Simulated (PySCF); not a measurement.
## Electronic structure of C₆H₄ClN₃ in real space

```yaml
atoms:
  - { symbol: Cl, position_ang: [3.1552, 1.5318, -0.5392] }
  - { symbol: C, position_ang: [1.6635, 0.7116, -0.2365] }
  - { symbol: C, position_ang: [1.7266, -0.5464, 0.4046] }
  - { symbol: C, position_ang: [0.5958, -1.2621, 0.6809] }
  - { symbol: C, position_ang: [-0.6318, -0.7003, 0.3043] }
  - { symbol: N, position_ang: [-1.8939, -1.1369, 0.4305] }
  - { symbol: N, position_ang: [-2.6066, -0.1829, -0.1047] }
  - { symbol: N, position_ang: [-1.9739, 0.8561, -0.5823] }
  - { symbol: C, position_ang: [-0.6832, 0.5773, -0.3449] }
  - { symbol: C, position_ang: [0.4867, 1.2962, -0.6208] }
  - { symbol: H, position_ang: [2.6968, -0.9336, 0.6742] }
  - { symbol: H, position_ang: [0.6319, -2.2220, 1.1690] }
  - { symbol: H, position_ang: [-3.6152, -0.2446, -0.1485] }
  - { symbol: H, position_ang: [0.4475, 2.2553, -1.1089] }
```

Geometry: GFN2-xTB.

The calculation used PBE0/pcSseg-1, SCF density, gas phase, non-relativistic in PySCF.

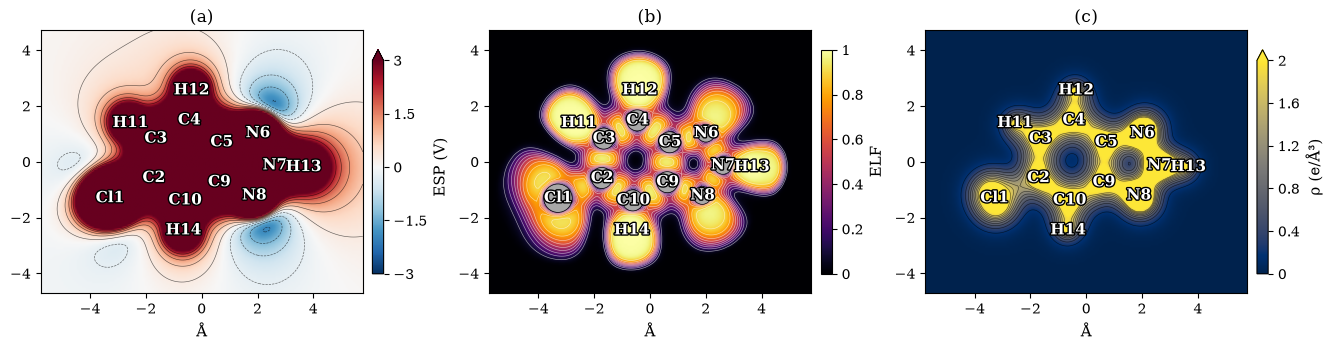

Figure 1. (a) molecular electrostatic potential; (b) ELF; (c) total electron density on the molecular plane. Grey discs cover the atomic cores in the ELF map.

**Describe what can be read from this map.**

The section cuts through Cl, C, N and H sites. N–N (1.31 Å): ρ is about 2.7 e/Å³ halfway; the ELF peaks at about 0.90 between the atoms; a covalent bond. C–N (1.34 Å): ρ is about 2.4 e/Å³ halfway; the ELF peaks at about 0.90 between the atoms, as expected for localised, covalent bonding. C–C (1.37 Å): ρ is about 2.2 e/Å³ halfway; the ELF peaks at about 0.95 between the atoms, as expected for localised, covalent bonding. C–Cl (1.73 Å): ρ at the midpoint is about 1.5 e/Å³; the ELF peaks at about 0.90 between the atoms, as expected for a covalent bond. N–H (1.01 Å): the density is about 3.1 e/Å³ at the midpoint; the ELF climbs to about 1 towards the hydrogen, as it does in any bond to H (a covalent bond by its length). The ELF also peaks beside Cl1, N8 and N6, away from the bonds: lone-pair regions. In this plane, outside the dense part of the molecule, the potential is most negative (−1.9 V) near N8.

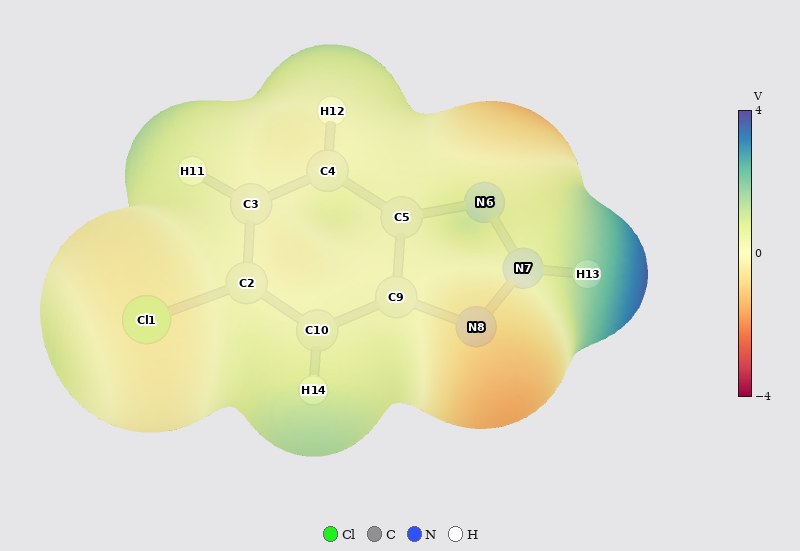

Figure 2. The electrostatic potential painted on the density surface at 0.004 e/bohr³, seen at a tilt; the colour scale runs from red (negative) to blue (positive).

**Which sites attract a positive test charge, and which a negative one?**

A positive charge is drawn to the negative regions and a negative charge to the positive ones. The most negative region (about −1.5 V, or −35 kcal/mol for a unit charge) lies over N6 and N8, the most positive (about +3.6 V, or +83 kcal/mol for a unit charge) over H13. Cl1 shows a σ-hole: about +0.9 V, or +21 kcal/mol for a unit charge at the tip opposite its bond, against about −0.4 V, or −9 kcal/mol for a unit charge on its flanks.

**How polar is the molecule by this calculation?**

Its dipole moment is 1.70 D.

The PBE0/pcSseg-1 NMR shielding run behind this (14 atoms in its input) took 39 s of wall time on one thread of Arm Neoverse V1, with a peak memory of 0.85 GiB. The host was shared with other jobs.
